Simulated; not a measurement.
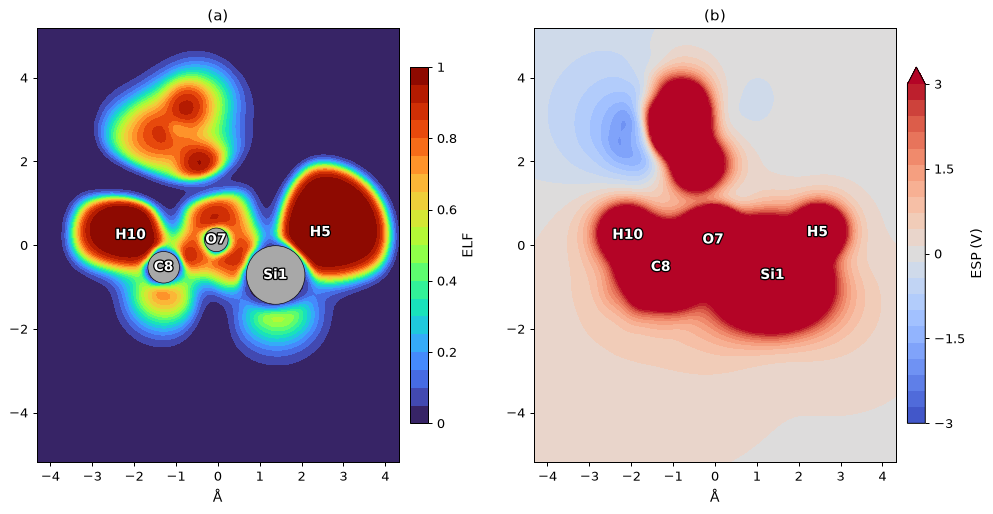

CH₆OSi···H₂O. (a) electron localisation function; (b) electrostatic potential on the plane of atoms O7, C8 and H10. Grey discs cover the atomic cores in the ELF map.

The product side of a reaction path; geometry: PBE0-D4/def2-TZVP.

All numbers below come from RKS PBE0-D4/def2-TZVPP.

Input

```
crystal:
  periodic: [false, false, false]
  atoms:
    - {symbol: Si, position_ang: [-1.019970, 0.733035, -1.223789]}
    - {symbol: O, position_ang: [-0.371495, -1.221267, 2.466494]}
    - {symbol: H, position_ang: [-0.485050, 2.036667, -1.702465]}
    - {symbol: H, position_ang: [-1.090990, -0.201074, -2.379335]}
    - {symbol: H, position_ang: [-2.352112, 0.910595, -0.604589]}
    - {symbol: H, position_ang: [-0.445268, -0.741137, 1.630033]}
    - {symbol: O, position_ang: [-0.048014, 0.114659, -0.041595]}
    - {symbol: C, position_ang: [1.311998, -0.201312, -0.283690]}
    - {symbol: H, position_ang: [-0.513108, -0.561056, 3.147157]}
    - {symbol: H, position_ang: [1.715941, -0.656031, 0.621161]}
    - {symbol: H, position_ang: [1.411169, -0.913161, -1.109970]}
    - {symbol: H, position_ang: [1.886999, 0.700185, -0.519410]}
basis:
  gaussian: {orbitals: def2-TZVPP}
hamiltonian: {xc: pbe0, dispersion: d4}
output: {orbitals: {seedname: orbitals}}
```

Command:

```sh
dft run in.yaml --threads 4 --pin off --events-out ev --progress --plain --max-ram 9574MiB
```

Interpret the plot.

- The section cuts through Si, H, O and C sites.
- C–O (1.42 Å): the ELF peaks at about 0.90 between the atoms, as expected for a shared but strongly polarised pair.
- Si–O (1.65 Å): the ELF peaks at about 0.85 between the atoms; a shared but strongly polarised pair.
- C–H (1.09 Å): the ELF climbs to about 1 towards the hydrogen, as it does in any bond to H: an ordinary covalent bond to hydrogen.
- Si–H (1.48 Å): the ELF climbs to about 1 towards the hydrogen.
- The ELF also peaks beside O2, away from the bonds: lone-pair regions.
- Outside the dense part of the complex the potential is most negative (−1.9 V) near O2, which lies off the plane.

Timing: the PBE0-D4/def2-TZVPP run behind this (12 atoms in its input) took 1.9 s of wall time on 4 threads of Arm Neoverse V2. The host was shared, so the time is rough. The program was a development build.
